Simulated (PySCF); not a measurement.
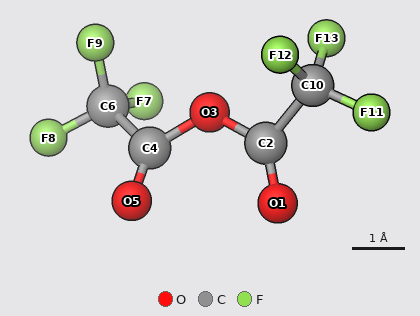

**Figure 1.** The structure as given in the input (ball-and-stick view, seen at a tilt; atoms are numbered from 1 in the order of the input). Bond lengths as drawn: C–C 1.54 Å, C–F 1.32 to 1.33 Å and C–O 1.18 to 1.37 Å.

**Run report: C₄F₆O₃, NMR shielding calculation**

- system: C₄F₆O₃
- method: GIAO WP04/pcSseg-1 NMR shielding, non-relativistic, IEF-PCM chloroform (PySCF 2.14.0)

The geometry comes from this level: PBE0-D3(BJ)/def2-SVP. Figures and captions count atoms from 1; the log counts them from 0 in places.

**The input**
```
{"job": {"xc": "WP04", "basis": "pcSseg-1", "solvent": "chloroform", "kind": "nmr", "pop": true}, "charge": 0, "multiplicity": 1}
O      1.591356    -1.341509     1.051613
C      1.276270    -0.492697     0.293813
O      0.007259    -0.053609     0.040461
C     -1.026976    -0.272518     0.906401
O     -0.942530    -0.542952     2.052583
C     -2.345498    -0.067589     0.136714
F     -2.427745    -0.957673    -0.845700
F     -3.368431    -0.223866     0.951211
F     -2.383907     1.151313    -0.385473
C      2.244862     0.301034    -0.602949
F      3.459032    -0.199554    -0.506141
F      2.261453     1.569520    -0.207148
F      1.850323     0.253665    -1.867972
```

The first line tells a small driver script what to run in PySCF; the rest is the geometry in Å.

Launch command:
```bash
OMP_NUM_THREADS=1 python <driver script> task.json out
```

**What the program printed**
```
coarse grid: 14120 points
cycle   1  E = -993.5775676951  dE =  3.084e+00  |g| = 2.374e+00  |ddm| = 3.533e+00
cycle   2  E = -990.2777559159  dE =  3.300e+00  |g| = 4.928e+00  |ddm| = 3.791e+00
cycle   3  E = -994.3253853833  dE = -4.048e+00  |g| = 8.535e-01  |ddm| = 3.144e+00
cycle   4  E = -994.4278499550  dE = -1.025e-01  |g| = 4.418e-01  |ddm| = 6.823e-01
cycle   5  E = -994.4602617076  dE = -3.241e-02  |g| = 6.560e-02  |ddm| = 2.298e-01
cycle   6  E = -994.4610123896  dE = -7.507e-04  |g| = 2.296e-02  |ddm| = 4.665e-02
cycle   7  E = -994.4610870161  dE = -7.463e-05  |g| = 7.657e-03  |ddm| = 1.289e-02
cycle   8  E = -994.4610967998  dE = -9.784e-06  |g| = 7.882e-04  |ddm| = 3.907e-03
final grid: 148080 points
cycle   9  E = -994.6561923879  dE = -7.520e-05  |g| = 1.148e-02  |ddm| = 3.016e-02
cycle  10  E = -994.6561297744  dE =  6.261e-05  |g| = 2.225e-02  |ddm| = 1.606e-02
cycle  11  E = -994.6562113987  dE = -8.162e-05  |g| = 3.370e-03  |ddm| = 1.167e-02
cycle  12  E = -994.6562134106  dE = -2.012e-06  |g| = 3.918e-04  |ddm| = 1.871e-03
cycle  13  E = -994.6562134336  dE = -2.298e-08  |g| = 1.555e-04  |ddm| = 2.563e-04
cycle  14  E = -994.6562134370  dE = -3.426e-09  |g| = 6.370e-05  |ddm| = 9.619e-05
cycle  15  E = -994.6562134377  dE = -6.332e-10  |g| = 2.067e-05  |ddm| = 3.996e-05
```

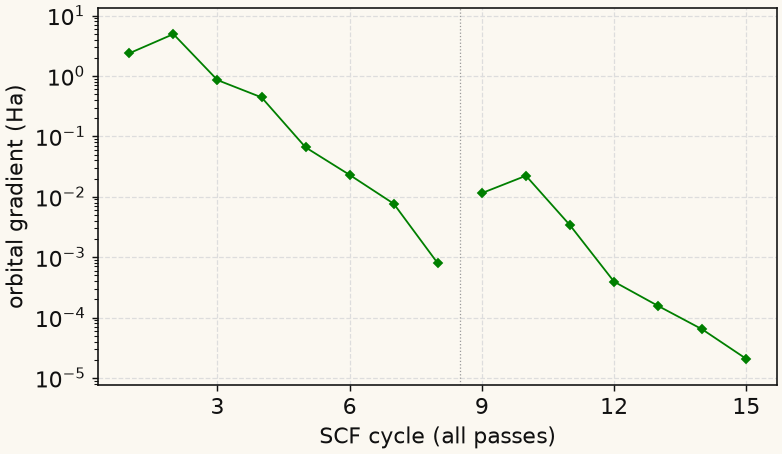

**Figure 2.** Convergence of the self-consistent field: orbital gradient against the SCF cycle. The dotted line marks the change from a coarse to the final integration grid. The first 8 cycles use a coarse grid, the final grid takes over at cycle 9, and the field converges after 15 cycles in all.

```
converged SCF energy = -994.6562134377

GIAO shielding tensors (ppm)
atom      isotropic    diamagn.    paramagn.     s11        s22        s33       span
  0 O     -142.884     400.779    -543.662   -419.487   -309.841    300.676    720.163
  1 C       15.722     252.553    -236.831   -101.786     49.040     99.913    201.699
  2 O       30.885     413.120    -382.235   -146.374     81.035    157.992    304.366
  3 C       15.708     252.589    -236.881   -101.783     48.914     99.994    201.777
  4 O     -143.220     400.836    -544.056   -420.330   -310.179    300.851    721.181
  5 C       50.207     244.806    -194.599     31.361     51.573     67.687     36.326
  6 F      257.581     476.076    -218.495    176.157    243.932    352.655    176.497
  7 F      266.124     466.878    -200.754    191.058    259.477    347.837    156.780
  8 F      258.606     476.482    -217.876    178.805    245.006    352.008    173.204
  9 C       50.186     244.780    -194.594     31.372     51.546     67.640     36.269
 10 F      266.155     466.928    -200.774    191.106    259.596    347.761    156.656
 11 F      256.401     475.841    -219.439    174.881    242.691    351.631    176.750
 12 F      259.828     476.734    -216.907    180.230    246.281    352.972    172.742
```

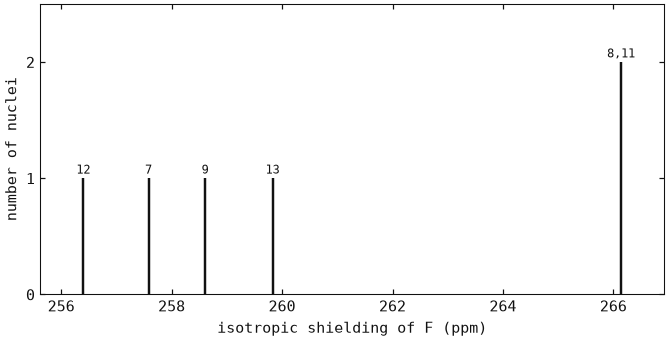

**Figure 3.** Isotropic shieldings of the fluorine nuclei in this fixed geometry, labelled by atom number; shielding grows to the right, so chemical shift grows to the left. The least shielded is F12 (256.4 ppm), the most shielded F11 (266.2 ppm).

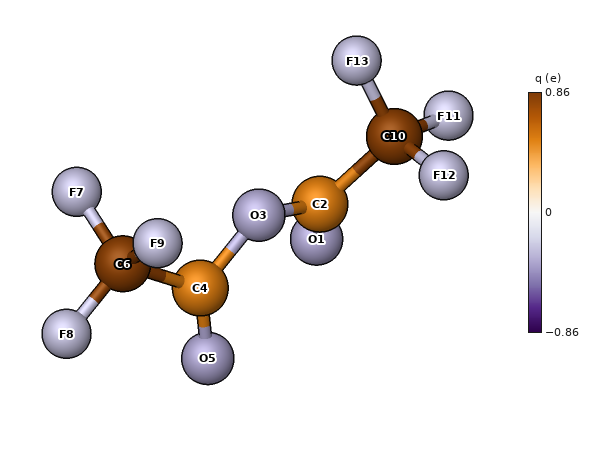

**Figure 4.** IAO charges, as the colour of each atom (ball-and-stick view, seen at a tilt; atoms are numbered from 1 in the order of the input). By element: O −0.37 to −0.35, C +0.54 to +0.82 and F −0.28 to −0.27 e.

**Results in brief**

```csv
quantity,value
outcome,converged
total energy,−994.656213 hartree
HOMO,−10.81 eV
LUMO,−5.04 eV
dipole moment,1.45 D
"isotropic shielding, O",−143.2 to 30.9 ppm
"isotropic shielding, C",15.7 to 50.2 ppm
"isotropic shielding, F",256.4 to 266.2 ppm
hardware,"1 CPU thread, shared host"
wall time,43 s
peak memory,1.2 GiB
```

Hardware used: one thread of Intel Xeon Platinum 8488C. The machine was shared with other jobs.
